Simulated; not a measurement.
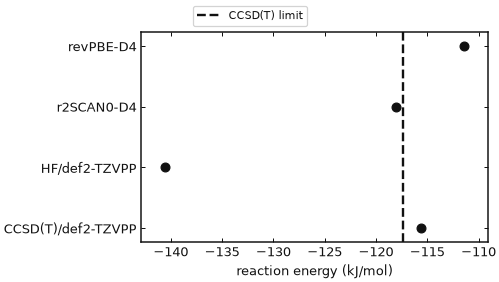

Electronic reaction energy of C₂H₈AlFSi (C[CH]([AlH2])[SiH2]F) + SiH₄Se ([SiH3][SeH]) → AlSiH₅Se ([AlH2][Se][SiH3]) + C₂H₇FSi (CC[SiH2]F) (SMILES in brackets) at several levels (functionals in def2-TZVPP unless a basis is named), isolated molecules at PBE0-D4 triple-zeta geometries, minima by their frequencies, no zero-point or thermal terms. The line is frozen-core CCSD(T) at the basis limit (MP2 extrapolated from triple and quadruple zeta, plus CCSD(T) less MP2 in a smaller set). The distance of CCSD(T)/def2-TZVPP to the limit includes basis error.

### What do zero-point energy and temperature add?

Zero-point change 10.1 kJ/mol; at 298.15 K and 1 bar the CCSD(T) limit plus thermal terms gives an enthalpy of reaction of −106.8 and a free energy of −112.0 kJ/mol (harmonic PBE0-D4 modes, ideal gas).

### Give the values.

```
             level  kJ/mol  less CCSD(T) limit
         revPBE-D4  −111.4                 6.0
        r2SCAN0-D4  −118.1                −0.7
     HF/def2-TZVPP  −140.6               −23.2
CCSD(T)/def2-TZVPP  −115.6                 1.7
     CCSD(T) limit  −117.4                 0.0
```

Known limits of this run: no scalar relativity up to krypton; outer-core shells are correlated without core-valence functions, which makes the correlated values less sure; one conformer of each flexible molecule.
